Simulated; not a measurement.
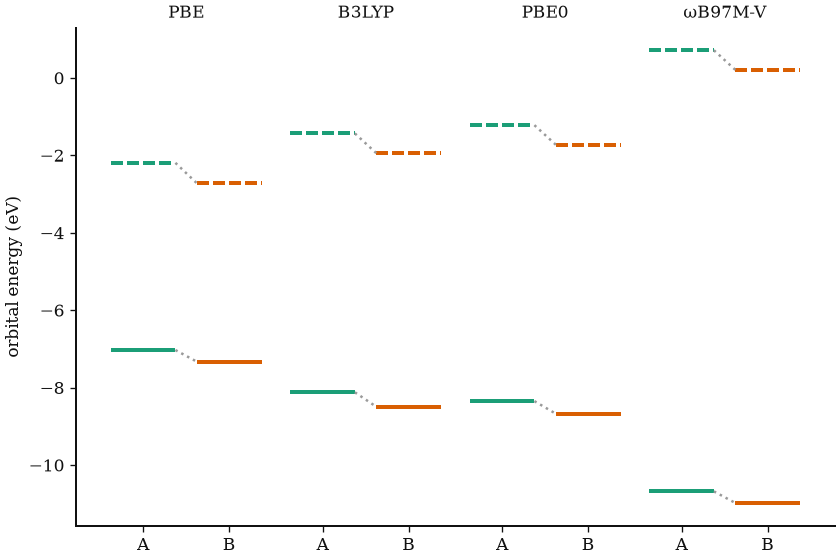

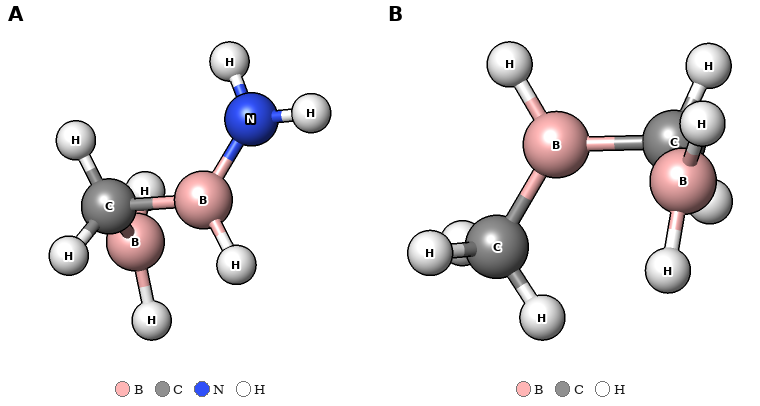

One change: A, CH₇B₂N (SMILES BCBN), becomes B, C₂H₈B₂ (SMILES BCBC). NH₂ on B is replaced by CH₃. HOMO (solid) and LUMO (dashed) computed in def2-TZVPP at PBE0-D4/def2-TZVP geometries, both minima by their frequencies, gas phase. Empty levels above zero depend strongly on the basis.

**What does the change do to HOMO and LUMO?**

PBE: the HOMO falls by 0.30 eV, the LUMO falls by 0.53 eV, and the separation goes from 4.84 to 4.61 eV. B3LYP: the HOMO falls by 0.37 eV, the LUMO falls by 0.51 eV, and the separation goes from 6.69 to 6.55 eV. PBE0: the HOMO falls by 0.33 eV, the LUMO falls by 0.51 eV, and the separation goes from 7.13 to 6.95 eV. ωB97M-V: the HOMO falls by 0.30 eV, the LUMO falls by 0.51 eV, and the separation goes from 11.39 to 11.19 eV.

**Do the functionals agree on the effect?**

They agree on the direction for both levels; the HOMO shift lies between −0.37 and −0.30 eV and the LUMO shift between −0.53 and −0.51 eV, while the separations themselves differ by up to 6.6 eV between functionals.

Note: one conformer of each flexible molecule.
